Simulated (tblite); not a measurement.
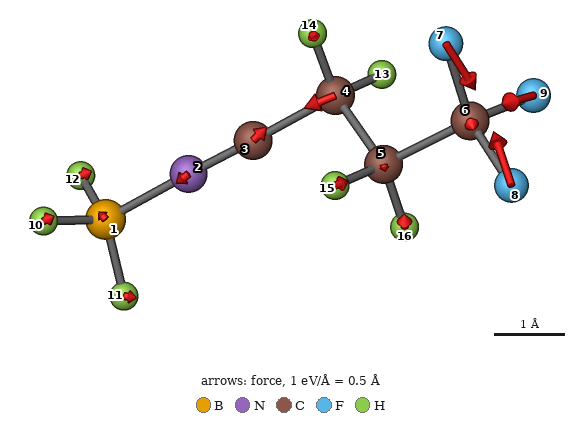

Starting geometry of C4H7BF3N with the computed forces as red arrows. A ball-and-stick model, seen at a tilt.

Computed with tblite, GFN2-xTB geometry optimisation, gas phase. 

Question: Is this structure relaxed? If not, where do the atoms go?

Answer: It isn't relaxed: the largest force vector, on F8, is 1.99 eV/Å. The final displacements follow the starting forces only in part (cosine between the two patterns 0.57). Over 26 geometry steps the energy falls by 0.278 eV. The largest moves after the best rigid fit, 0.11 Å, are those of H11 and H12. By element the largest moves are H 0.11 Å, F 0.09 Å, C 0.06 Å, B 0.02 Å, N 0.01 Å. Among the contacts that change: C6–F7 1.386 → 1.341 Å, C6–F9 1.379 → 1.341 Å, C3–C4 1.474 → 1.440 Å, B1–N2 1.487 → 1.456 Å. Bond angles that change, for instance: H10–B1–H12 108.5° → 113.0°, N2–B1–H10 110.0° → 105.8°, N2–B1–H12 109.1° → 105.5°. Cost: 0.17 s on 1 thread of Arm Neoverse V1, with other jobs on the host.
